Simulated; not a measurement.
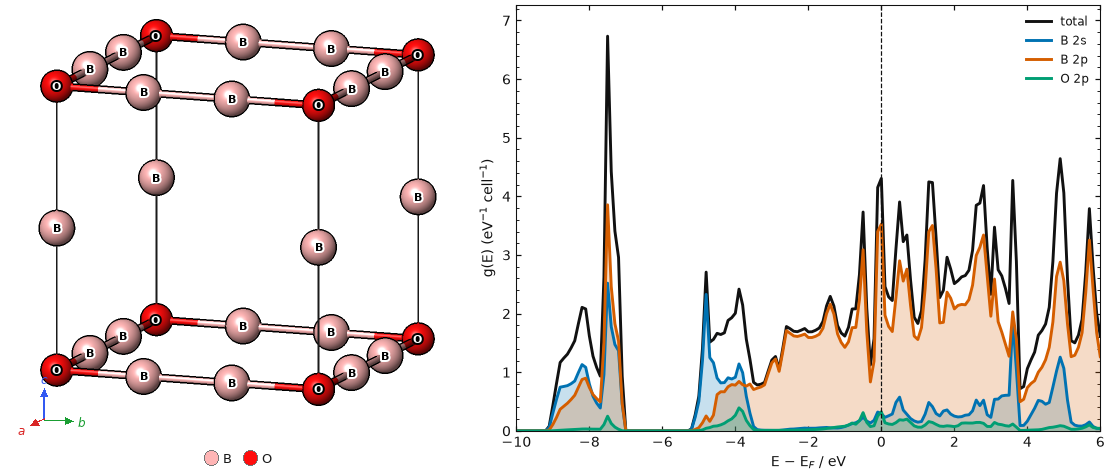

Density of states, beside the structure. Energies are counted from the Fermi level. The partial curves are projected on Löwdin-orthogonalised atomic shells.

System: B5O, space group P4/mmm, 6 atoms in the cell.

Space group P4/mmm (No. 123). a = 4.462 Å, b = 4.462 Å, c = 4.611 Å, α = 90.00°, β = 90.00°, γ = 90.00°
```tsv
atom	site	symmetry	x	y	z
B	4l	m2m.	0.6685	0.0000	0.0000
B	1b	4/mmm	0.0000	0.0000	0.5000
O	1a	4/mmm	0.0000	0.0000	0.0000
```

Level of theory: DFT PBE, scalar-relativistic, plane waves, PAW, no spin polarisation, 8×8×8 k mesh, 420 eV cutoff, Gaussian smearing of 0.1 eV.

> Metal or insulator, and how many states lie at the Fermi level?

It is a metal. The density of states at the Fermi level isn't well fixed here: it changes fast, and within 0.3 eV it runs from 1.1 to 4.3 per eV and cell.

> Where is the tallest peak in the window, and which states make it?

The tallest peak in the window is at −7.5 eV; by projected weight it is B 2p (55 %) and B 2s (40 %).

The structure is an invented one, so it need not be a known or stable phase. The electron count is odd and the run has no spin polarisation, so a magnetic state may lie lower.

Cost: the PBE single point behind this (6 atoms in its input) took 98 s of wall time on one thread of Intel Xeon Platinum 8375C (Ice Lake), with a peak memory of 0.5 GiB. Launch command: `dft run input.yaml --threads 1 --pin off --max-ram 2048MiB --backend cpu --events-out ev --progress --plain --runs-dir out`. The host was shared, and the program was a development build.
